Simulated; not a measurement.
# Layer-resolved density of states of Ca/Pt(111)

The density of states of Ca/Pt(111), projected onto the atoms of each layer (PBE, 6 × 6 k-points in the plane). Symbols along the top name the layers, the dashed line is the Fermi level. The brightest or darkest 1 % of values share one colour.

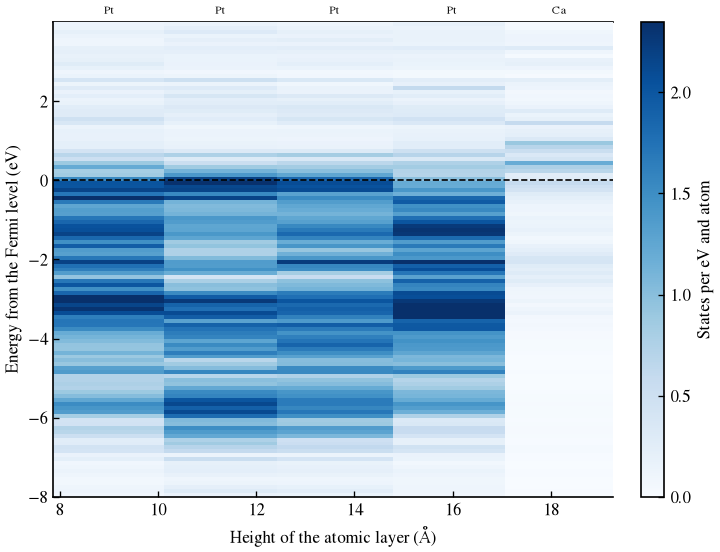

Within 1 eV of the Fermi level the Pt layers at 9.0 and 11.3 Å have the most states, 1.26 per eV and atom, and the Ca layer at 18.2 Å (one atom a cell, where full layers have four) the fewest, 0.44. There is one Ca atom to 26.6 Å² of surface. Ca sits on the upper face alone, in fcc hollows; whether it would rather sit elsewhere isn't told here. The lower face is bare. Spin–orbit coupling is left out.

Unless a measurement is named, the values are calculated.

Cost of the run (relaxation of atoms and DOS, PBE, CaPt16, 17 atoms, k-mesh 6×6×1, cutoff 420 eV): 3.6 min of wall time on 4 threads of Arm Neoverse V1, shared host.
